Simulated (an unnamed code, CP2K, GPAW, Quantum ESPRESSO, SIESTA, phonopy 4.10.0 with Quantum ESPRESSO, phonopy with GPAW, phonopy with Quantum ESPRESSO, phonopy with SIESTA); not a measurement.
## KBeI3 (Pm-3m): frozen phonons in the unit cell

Is this structure of KBeI3 (Pm-3m) stable at the zone centre, and do the programs agree?

Method: DFT LDA, scalar-relativistic, plane waves, JTH PAW pseudopotentials (first level), in Quantum ESPRESSO 7.5.

The structure was built from a prototype and need not be the compound's stable phase.

## Step 1: Set-up

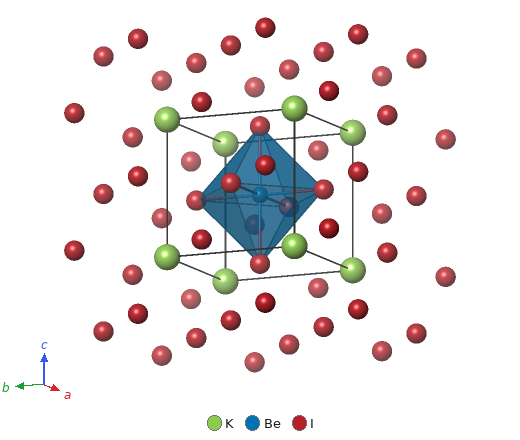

Start, viewed from a free direction; potassium green, beryllium blue, iodine red. Some periodic images of atoms are drawn too.

Coordinates:

```cif
data_structure
_symmetry_space_group_name_H-M 'P 1'
_symmetry_Int_Tables_number 1
_cell_length_a 5.1940
_cell_length_b 5.1940
_cell_length_c 5.1940
_cell_angle_alpha 90.000
_cell_angle_beta 90.000
_cell_angle_gamma 90.000
_cell_volume 140.12
loop_
_atom_site_label
_atom_site_type_symbol
_atom_site_fract_x
_atom_site_fract_y
_atom_site_fract_z
_atom_site_occupancy
K1 K 0.00000 0.00000 0.00000 1
Be2 Be 0.50000 0.50000 0.50000 1
I3 I 0.50000 0.50000 0.00000 1
I4 I 0.50000 0.00000 0.50000 1
I5 I 0.00000 0.50000 0.50000 1
```

## Step 2: A first look

A cheap run with smearing and empty bands tells whether the crystal has a gap, which sets the smearing width and the k meshes later on.

This step: DFT LDA, scalar-relativistic, plane waves, PAW; PAW set soft_1 (unnamed code).

Contents of input.yaml:

```yaml
crystal:
  lattice:
    - [5.194, 0.0, 0.0]
    - [0.0, 5.194, 0.0]
    - [0.0, 0.0, 5.194]
  atoms:
    - { symbol: K, position: [0.0, 0.0, 0.0] }
    - { symbol: Be, position: [0.5, 0.5, 0.5] }
    - { symbol: I, position: [0.5, 0.5, 0.0] }
    - { symbol: I, position: [0.5, 0.0, 0.5] }
    - { symbol: I, position: [0.0, 0.5, 0.5] }
kpoints:
  mp_grid: { grid: [4, 4, 4] }
hamiltonian:
  xc: lda
  pseudopotentials: { kind: paw, paw: { folder: soft_1 }, xc_functional: pbe }
scf:
  occupations: { method: gaussian, width: 0.1 }
output:
  forces: true
  stress: true
  eigenvalues: true
```

Command:

```
$ dft run input.yaml --threads 4 --pin off --max-ram 9216MiB --backend cpu --events-out ev --progress --plain --runs-dir out
```

Numbers of over 12 decimals in the logs are rounded to 6 here.

Output:

```text
Engine: dft, aarch64-unknown-linux-gnu
Pseudopotentials: kind: paw
Pseudopotential: K, paw, valence charge 9, recommended cutoff 420 eV (normal), soft_1/K.paw
Pseudopotential: Be, paw, valence charge 2, recommended cutoff 420 eV (normal), soft_1/Be.paw
Pseudopotential: I, paw, valence charge 17, recommended cutoff 420 eV (normal), soft_1/I.paw
Functional definition: SPW92
  exchange = slater_x
  correlation = pw_c
Crystal: 5 atoms, lattice volume = 140.122 Å³
Basis set: ecut = 420 eV, 2777 PW (Γ)
Bands: 38, of which v1, the nominal top of the filled ones, is band 31 counted from 1 (30 counted from 0)
Symmetry: 48 space group operations
Space group: Pm-3m (ITA 221), of the structure as read, at distance tolerance 5.2e-5 Å
k-points: 10 of 64
Non-local potential: K, projectors of the file, l = 0: 3, l = 1: 2, l = 2: 2
Non-local potential: Be, projectors of the file, l = 0: 2, l = 1: 2, l = 2: 1
[...]
--- Forces (eV/Å), atoms counted from 1 ---
  atom   1  K     -0.00000000     0.00000000     0.00000000
  atom   2  Be     0.00000000     0.00000000     0.00000000
  atom   3  I      0.00000000    -0.00000000    -0.00000000
  atom   4  I      0.00000000    -0.00000000     0.00000000
  atom   5  I      0.00000000     0.00000000     0.00000000
  max |Σ_I F_I| component: 5.80e-29 eV/Å
--- Stress (GPa, compression-positive) ---
        2.972348       0.000000       0.000000
        0.000000       2.972348      -0.000000
        0.000000       0.000000       2.972348
  P = ⅓ Tr σ = 2.9723 GPa (29.723 kbar)
--- Band table (eV; the first three rows and the last of 10) ---
  k-point 0: bands = [... 27 lower, 5.9508, 6.5594, 6.5594, 6.5594, 7.0363, 10.9752, 11.3985, 11.3985, ... 1 higher]
  k-point 1: bands = [... 27 lower, 5.5895, 5.6218, 6.3444, 6.3444, 8.0434, 11.6629, 12.0503, 12.2500, ... 1 higher]
  k-point 2: bands = [... 27 lower, 5.1511, 5.3457, 6.2454, 6.2454, 10.2222, 10.2851, 12.4166, 12.8396, ... 1 higher]
  k-point 9: bands = [... 27 lower, 6.4756, 7.4703, 7.4703, 7.4703, 10.0593, 10.0593, 10.0593, 10.3351, ... 1 higher]
[key lines of the parts left out:]
SCF converged after 8 iterations
Free energy (F): -23655.438584 eV
Fermi energy:    7.540270 eV
```

Run time: 4 s. Hardware: 4 threads of Arm Neoverse V1, shared host; peak memory 0.46 GiB; 4.2 s of CPU time.

Numbers from this step:

| Item | Value |
| --- | --- |
| pressure | 2.972 GPa |
| volume per atom | 28.02 Å³ |
| gap on the k-mesh | 0 eV |

No gap opens on this mesh, so smearing is kept; the start stands at 3.0 GPa.

## Step 3: The level's own cell, Quantum ESPRESSO LDA

A level has its own equilibrium cell, which is sought here; levels that aren't relaxed below take the first one's cell. Plane waves with JTH PAW potentials: the basis doesn't move with the atoms and converges with the cutoff.

This step: DFT LDA, scalar-relativistic, plane waves, JTH PAW pseudopotentials (Quantum ESPRESSO 7.5).

Contents of relax.py:

```python
import os
import numpy as np
from ase.io import read, write
from ase.calculators.espresso import Espresso, EspressoProfile
from ase.constraints import FixSymmetry
from ase.optimize import BFGS
from ase.filters import FrechetCellFilter

def calculator(label):
    return Espresso(profile=EspressoProfile(command='mpirun -n 4 pw.x -nk 4', pseudo_dir=os.path.abspath('pseudo')), directory=label,
                    pseudopotentials={'K': 'K.upf', 'Be': 'Be.upf', 'I': 'I.upf'}, kpts=(8, 8, 8),
                    input_data=dict(ecutwfc=68.0, ecutrho=340.0, occupations='smearing', smearing='fd', degauss=0.00735, conv_thr=1e-10,
                                    mixing_beta=0.7, electron_maxstep=200, tprnfor=True, tstress=True, disk_io='none'))

atoms = read('POSCAR')
atoms.set_constraint(FixSymmetry(atoms, symprec=1e-3))
atoms.calc = calculator('relax')
opt = BFGS(FrechetCellFilter(atoms), trajectory='relax.traj')
if not opt.run(fmax=0.002, steps=80):
    raise RuntimeError('relaxation not converged')
print('cell', atoms.cell.cellpar().round(4), 'volume per atom', round(atoms.get_volume() / len(atoms), 4))
```

Contents of POSCAR:

```
K  Be I 
 1.0000000000000000
     5.1940000000000000    0.0000000000000000    0.0000000000000000
     0.0000000000000000    5.1940000000000000    0.0000000000000000
     0.0000000000000000    0.0000000000000000    5.1940000000000000
 K   Be  I  
   1   1   3
Direct
  0.0000000000000000  0.0000000000000000  0.0000000000000000
  0.5000000000000000  0.5000000000000000  0.5000000000000000
  0.5000000000000000  0.5000000000000000  0.0000000000000000
  0.5000000000000000  0.0000000000000000  0.5000000000000000
  0.0000000000000000  0.5000000000000000  0.5000000000000000
```

Command:

```
$ python relax.py
```

Output:

```text
[clock times left out]
Step          Energy          fmax
BFGS:    0   -16885.723067        0.531212
BFGS:    1   -16885.734837        0.498664
BFGS:    2   -16885.827552        0.041601
BFGS:    3   -16885.828340        0.003710
BFGS:    4   -16885.828351        0.000056
cell [ 5.3367  5.3367  5.3367 90.     90.     90.    ] volume per atom 30.3974
```

Relaxation path:

```tsv
step	energy less that of the first step (eV)	volume (Å³)
1	0.0000	140.12
2	-0.0118	140.76
3	-0.1045	150.93
4	-0.1053	151.89
5	-0.1053	151.99
```

```tsv
conventional cell, symmetrised	before	after	change
a (Å)	5.194	5.337	+2.7 %
b (Å)	5.194	5.337	+2.7 %
c (Å)	5.194	5.337	+2.7 %
volume (Å³/atom)	28.02	30.40	+8.5 %
```

The relaxed structure:

```xyz
5
Lattice="5.3367 0.0000 0.0000 0.0000 5.3367 0.0000 0.0000 0.0000 5.3367" Properties=species:S:1:pos:R:3 pbc="T T T"
K     0.0000    0.0000    0.0000
Be    2.6683    2.6683    2.6683
I     2.6683    2.6683    0.0000
I     2.6683    0.0000    2.6683
I     0.0000    2.6683    2.6683
```

Numbers from this step:

- volume per atom: 30.40 Å³

The cutoff is raised for this step, since the stress converges more slowly than the forces and a low one would shrink the cell.

## Step 4: Displaced cells, Quantum ESPRESSO LDA (own cell)

At the zone centre all cells move alike, so single atoms of the unit cell are moved, by 0.02 Å along the few directions that symmetry leaves unlike.

Contents of forces.py:

```python
import os
import numpy as np
from ase.io import read, write
from ase.calculators.espresso import Espresso, EspressoProfile
from glob import glob

def calculator(label):
    return Espresso(profile=EspressoProfile(command='mpirun -n 4 pw.x -nk 4', pseudo_dir=os.path.abspath('pseudo')), directory=label,
                    pseudopotentials={'K': 'K.upf', 'Be': 'Be.upf', 'I': 'I.upf'}, kpts=(8, 8, 8),
                    input_data=dict(ecutwfc=50.0, ecutrho=250.0, occupations='smearing', smearing='fd', degauss=0.00735, conv_thr=1e-10,
                                    mixing_beta=0.7, electron_maxstep=200, tprnfor=True, tstress=False, disk_io='none'))

forces = []
for name in sorted(glob('POSCAR-*')):
    atoms = read(name, format='vasp')
    atoms.calc = calculator(name.replace('POSCAR', 'disp'))
    forces.append(atoms.get_forces())
    print(name, 'energy', round(atoms.get_potential_energy(), 6), 'eV  largest force', round(float(abs(forces[-1]).max()), 5), 'eV/A', flush=True)
np.save('forces.npy', np.array(forces))
```

Contents of POSCAR:

```
K  Be I 
 1.0000000000000000
     5.3366519999999982    0.0000000000000000    0.0000000000000000
     0.0000000000000000    5.3366519999999982    0.0000000000000000
     0.0000000000000000    0.0000000000000000    5.3366519999999982
 K   Be  I  
   1   1   3
Direct
  0.0000000000000000  0.0000000000000000  0.0000000000000000
  0.5000000000000000  0.5000000000000000  0.5000000000000000
  0.5000000000000000  0.5000000000000000  0.0000000000000000
  0.5000000000000000  0.0000000000000000  0.5000000000000000
  0.0000000000000000  0.5000000000000000  0.5000000000000000
```

Contents of displace.py:

```python
import phonopy
from phonopy.interface.calculator import read_crystal_structure, write_supercells_with_displacements

cell, info = read_crystal_structure('POSCAR', interface_mode='vasp')
ph = phonopy.Phonopy(cell, supercell_matrix=[1, 1, 1], primitive_matrix='P')
ph.generate_displacements(distance=0.02)
write_supercells_with_displacements('vasp', ph.supercell, ph.supercells_with_displacements)
ph.save('phonopy_disp.yaml')
print(len(ph.supercells_with_displacements), 'displaced supercells of', len(ph.supercell), 'atoms')
```

Command:

```
$ python displace.py
$ python forces.py
```

Output:

```text
POSCAR-001 energy -16885.815778 eV  largest force 0.00749 eV/A
POSCAR-002 energy -16885.81628 eV  largest force 0.04274 eV/A
POSCAR-003 energy -16885.815609 eV  largest force 0.0223 eV/A
```

The largest force components lie between 0.0075 and 0.043 eV/Å. The forces are taken at 50 Ry, well under the cutoff of the relaxation, so they carry a larger basis error.

## Step 5: Force constants by phonopy, Quantum ESPRESSO LDA (own cell)

Forces over shifts give the constants, symmetry fills in the rest, and the drift of the forces is removed so that the acoustic modes vanish at Γ.

Contents of phonons.py:

```python
import numpy as np
import phonopy

ph = phonopy.load('phonopy_disp.yaml', produce_fc=False, is_nac=False)
f = np.load('forces.npy')
ph.forces = f - f.mean(axis=1, keepdims=True)
ph.produce_force_constants()
ph.symmetrize_force_constants()
ph.run_qpoints([[0, 0, 0]])
print('THz', np.round(ph.qpoints.frequencies[0], 3))
ph.set_irreps([0, 0, 0], degeneracy_tolerance=0.05)
ph.show_irreps()
```

Command:

```
$ python phonons.py
```

Output:

```text
THz [-7.729 -7.729 -7.729  0.     0.     0.     1.066  1.066  1.066  1.59
  1.59   1.59   2.609  2.609  2.609]

-------------------------------
  Irreducible representations
-------------------------------
q-point: [0. 0. 0.]
Point group: m-3m
Point group at q-point: m-3m

Original rotation matrices:

     1         2         3         4         5         6
 --------  --------  --------  --------  --------  --------
  1  0  0  -1  0  0   0 -1  0   0  1  0  -1  0  0   1  0  0
  0  1  0   0 -1  0   1  0  0  -1  0  0   0 -1  0   0  1  0
  0  0  1   0  0 -1   0  0  1   0  0 -1   0  0  1   0  0 -1

     7         8         9        10        11        12
 --------  --------  --------  --------  --------  --------
  0  1  0   0 -1  0   1  0  0  -1  0  0   0 -1  0   0  1  0
 -1  0  0   1  0  0   0 -1  0   0  1  0  -1  0  0   1  0  0
  0  0  1   0  0 -1   0  0 -1   0  0  1   0  0 -1   0  0  1

    13        14        15        16        17        18
 --------  --------  --------  --------  --------  --------
 -1  0  0   1  0  0   0  1  0   0 -1  0   0  0  1   0  0 -1
  0  1  0   0 -1  0   1  0  0  -1  0  0   1  0  0  -1  0  0
  0  0 -1   0  0  1   0  0 -1   0  0  1   0  1  0   0 -1  0

    19        20        21        22        23        24
 --------  --------  --------  --------  --------  --------
  0  0  1   0  0 -1   0  0  1   0  0 -1   0  0  1   0  0 -1
  0 -1  0   0  1  0  -1  0  0   1  0  0   0  1  0   0 -1  0
  1  0  0  -1  0  0   0 -1  0   0  1  0  -1  0  0   1  0  0

    25        26        27        28        29        30
 --------  --------  --------  --------  --------  --------
  0  0 -1   0  0  1   0  0 -1   0  0  1   0  0 -1   0  0  1
  1  0  0  -1  0  0   0 -1  0   0  1  0  -1  0  0   1  0  0
  0 -1  0   0  1  0  -1  0  0   1  0  0   0  1  0   0 -1  0

    31        32        33        34        35        36
 --------  --------  --------  --------  --------  --------
  0  0 -1   0  0  1   0  1  0   0 -1  0   1  0  0  -1  0  0
[...]
37        38        39        40        41        42
 --------  --------  --------  --------  --------  --------
[...]
43        44        45        46        47        48
 --------  --------  --------  --------  --------  --------
[...]
Transformation matrix:

 1.000  0.000  0.000
 0.000  1.000  0.000
 0.000  0.000  1.000

Rotation matrices after transformation matrix:

     E         i        C4        S4       C4^2       sgh
 --------  --------  --------  --------  --------  --------
[...]
C4        S4       C4^2       sgh       C2        sgd
 --------  --------  --------  --------  --------  --------
[...]
C4^2       sgh       C2        sgd       C3        S6
 --------  --------  --------  --------  --------  --------
[...]
C2        sgd       C3        S6        C4        S4
 --------  --------  --------  --------  --------  --------
[...]
C3        S6        C2        sgd       C3        S6
 --------  --------  --------  --------  --------  --------
[...]
C4        S4        C3        S6        C4        S4
 --------  --------  --------  --------  --------  --------
[...]
0  1  0   0 -1  0   0  0  1   0  0 -1   0  0  1   0  0 -1
  1  0  0  -1  0  0   1  0  0  -1  0  0   0 -1  0   0  1  0

    C3        S6        C2        sgd       C3        S6
 --------  --------  --------  --------  --------  --------
  0 -1  0   0  1  0  -1  0  0   1  0  0   0 -1  0   0  1  0
  0  0  1   0  0 -1   0  0  1   0  0 -1   0  0 -1   0  0  1
 -1  0  0   1  0  0   0  1  0   0 -1  0   1  0  0  -1  0  0

    C2        sgd       C3        S6        C4        S4
 --------  --------  --------  --------  --------  --------
 -1  0  0   1  0  0   0  1  0   0 -1  0   1  0  0  -1  0  0
  0  0 -1   0  0  1   0  0 -1   0  0  1   0  0 -1   0  0  1
  0 -1  0   0  1  0  -1  0  0   1  0  0   0  1  0   0 -1  0

Character table:

  1 (  -7.729): T1u
    ( 3,   0.0) ( 3, 180.0) ( 1,   0.0) ( 1, 180.0) ( 1, 180.0) ( 1,   0.0)
    ( 1,   0.0) ( 1, 180.0) ( 1, 180.0) ( 1,   0.0) ( 1, 180.0) ( 1,   0.0)
    ( 1, 180.0) ( 1,   0.0) ( 1, 180.0) ( 1,   0.0) ( 0,   0.0) ( 0,   0.0)
    ( 1, 180.0) ( 1,   0.0) ( 0,   0.0) ( 0,   0.0) ( 1,   0.0) ( 1, 180.0)
    ( 0,   0.0) ( 0,   0.0) ( 1, 180.0) ( 1,   0.0) ( 0,   0.0) ( 0,   0.0)
    ( 1,   0.0) ( 1, 180.0) ( 0,   0.0) ( 0,   0.0) ( 1,   0.0) ( 1, 180.0)
    ( 0,   0.0) ( 0,   0.0) ( 1, 180.0) ( 1,   0.0) ( 0,   0.0) ( 0,   0.0)
    ( 1, 180.0) ( 1,   0.0) ( 0,   0.0) ( 0,   0.0) ( 1,   0.0) ( 1, 180.0)

  4 (  -0.000): T1u
    ( 3,   0.0) ( 3, 180.0) ( 1,   0.0) ( 1, 180.0) ( 1, 180.0) ( 1,   0.0)
    ( 1,   0.0) ( 1, 180.0) ( 1, 180.0) ( 1,   0.0) ( 1, 180.0) ( 1,   0.0)
    ( 1, 180.0) ( 1,   0.0) ( 1, 180.0) ( 1,   0.0) ( 0,   0.0) ( 0,   0.0)
    ( 1, 180.0) ( 1,   0.0) ( 0,   0.0) ( 0,   0.0) ( 1,   0.0) ( 1, 180.0)
    ( 0,   0.0) ( 0,   0.0) ( 1, 180.0) ( 1,   0.0) ( 0,   0.0) ( 0,   0.0)
    ( 1,   0.0) ( 1, 180.0) ( 0,   0.0) ( 0,   0.0) ( 1,   0.0) ( 1, 180.0)
    ( 0,   0.0) ( 0,   0.0) ( 1, 180.0) ( 1,   0.0) ( 0,   0.0) ( 0,   0.0)
    ( 1, 180.0) ( 1,   0.0) ( 0,   0.0) ( 0,   0.0) ( 1,   0.0) ( 1, 180.0)

  7 (   1.066): T2u
[...]
10 (   1.590): T1u
[...]
13 (   2.609): T1u
    ( 3,   0.0) ( 3, 180.0) ( 1,   0.0) ( 1, 180.0) ( 1, 180.0) ( 1,   0.0)
    ( 1,   0.0) ( 1, 180.0) ( 1, 180.0) ( 1,   0.0) ( 1, 180.0) ( 1,   0.0)
    ( 1, 180.0) ( 1,   0.0) ( 1, 180.0) ( 1,   0.0) ( 0,   0.0) ( 0,   0.0)
    ( 1, 180.0) ( 1,   0.0) ( 0,   0.0) ( 0,   0.0) ( 1,   0.0) ( 1, 180.0)
    ( 0,   0.0) ( 0,   0.0) ( 1, 180.0) ( 1,   0.0) ( 0,   0.0) ( 0,   0.0)
    ( 1,   0.0) ( 1, 180.0) ( 0,   0.0) ( 0,   0.0) ( 1,   0.0) ( 1, 180.0)
    ( 0,   0.0) ( 0,   0.0) ( 1, 180.0) ( 1,   0.0) ( 0,   0.0) ( 0,   0.0)
    ( 1, 180.0) ( 1,   0.0) ( 0,   0.0) ( 0,   0.0) ( 1,   0.0) ( 1, 180.0)
```

Numbers from this step:

* highest optical zone-centre mode (no LO-TO term): 87.04 cm⁻¹
* lowest optical zone-centre mode: -257.8 cm⁻¹

No LO-TO term; unit eigenvectors of the mass-weighted matrix. Modes at Γ, with each element's share of the kinetic energy (negative means imaginary):

```tsv
mode	frequency (cm⁻¹)	symmetry	K %	Be %	I %
1	-257.8	T1u	0	97	3
2	-257.8	T1u	0	97	3
3	-257.8	T1u	0	97	3
4	0.0	T1u	9	2	89
5	0.0	T1u	9	2	89
6	0.0	T1u	9	2	89
7	35.5	T2u	0	0	100
8	35.5	T2u	0	0	100
9	35.5	T2u	0	0	100
10	53.0	T1u	90	0	10
11	53.0	T1u	90	0	10
12	53.0	T1u	90	0	10
13	87.0	T1u	1	0	98
14	87.0	T1u	1	0	98
15	87.0	T1u	1	0	98
```

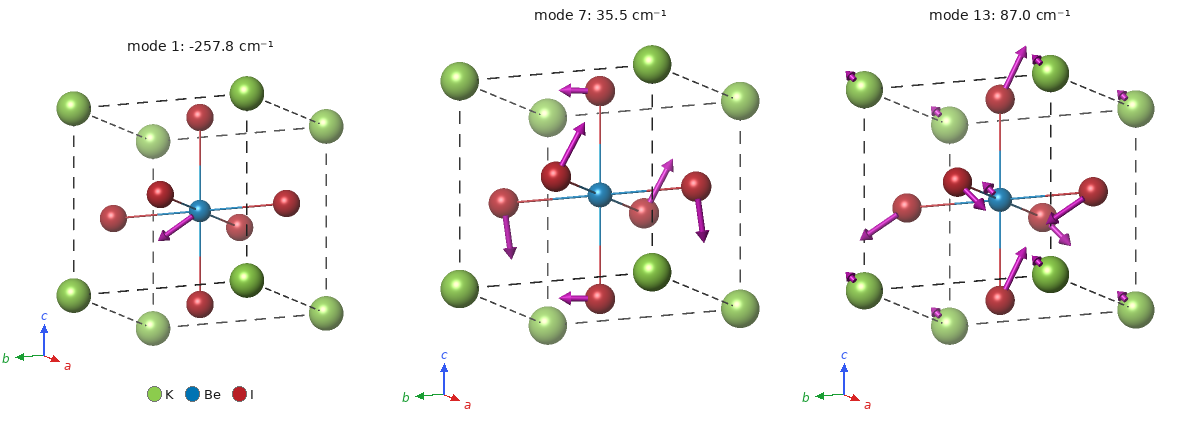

Displacement patterns of modes 1, 7 and 13 at Γ; arrows are exaggerated. Some periodic images of atoms are drawn too.

The lowest optical mode at Γ is imaginary, 258i cm⁻¹.

## Step 6: Relaxing the cell, GPAW LDA

A level has its own equilibrium cell, which is sought here; levels that aren't relaxed below take the first one's cell. Plane waves don't move with the atoms and converge with the cutoff; the PAW setups add fixed atomic parts.

This step: DFT LDA, scalar-relativistic, plane waves, GPAW PAW setups (GPAW 26.7.0).

Contents of relax.py:

```python
import os
import numpy as np
from ase.io import read, write
from gpaw import GPAW, PW, FermiDirac
from ase.constraints import FixSymmetry
from ase.optimize import BFGS
from ase.filters import FrechetCellFilter

def calculator(label):
    return GPAW(mode=PW(850), xc='LDA', kpts={'size': (8, 8, 8), 'gamma': True}, occupations=FermiDirac(0.1),
                convergence={'forces': 1e-4, 'density': 1e-7}, maxiter=200, txt=label + '.txt')

atoms = read('POSCAR')
atoms.set_constraint(FixSymmetry(atoms, symprec=1e-3))
atoms.calc = calculator('relax')
opt = BFGS(FrechetCellFilter(atoms), trajectory='relax.traj')
if not opt.run(fmax=0.002, steps=80):
    raise RuntimeError('relaxation not converged')
print('cell', atoms.cell.cellpar().round(4), 'volume per atom', round(atoms.get_volume() / len(atoms), 4))
```

POSCAR is that of step 4.

Command:

```
$ mpirun -n 4 gpaw python relax.py
```

Output:

```text
[clock times left out]
Step          Energy          fmax
BFGS:    0      -14.831582        0.016431
BFGS:    1      -14.831594        0.015591
BFGS:    2      -14.831700        0.000078
cell [ 5.3416  5.3416  5.3416 90.     90.     90.    ] volume per atom 30.4812
cell [ 5.3416  5.3416  5.3416 90.     90.     90.    ] volume per atom 30.4812
cell [ 5.3416  5.3416  5.3416 90.     90.     90.    ] volume per atom 30.4812
cell [ 5.3416  5.3416  5.3416 90.     90.     90.    ] volume per atom 30.4812
```

Little changed from the start: no atom moved by 0.005 Å and no cell edge by 0.1 %.

Worked out from the results:

* volume per atom: 30.48 Å³

Its volume is 0.3 % above that of the first level. The cutoff is raised for this step, since the stress converges more slowly than the forces and a low one would shrink the cell.

(Continued in part 2 of 3.)

[Host names and launcher messages were left out of these logs when they were recorded.]

[Logs are printed without paths, hosts, clocks, repeated set-up lines and the standing remarks that a program may print on its own settings, such as how far it seeks lower states.]

[Hosts, paths, dates, database ids (printed as entryN), source tags and the programs' standing remarks are cut or masked in the printed files.]
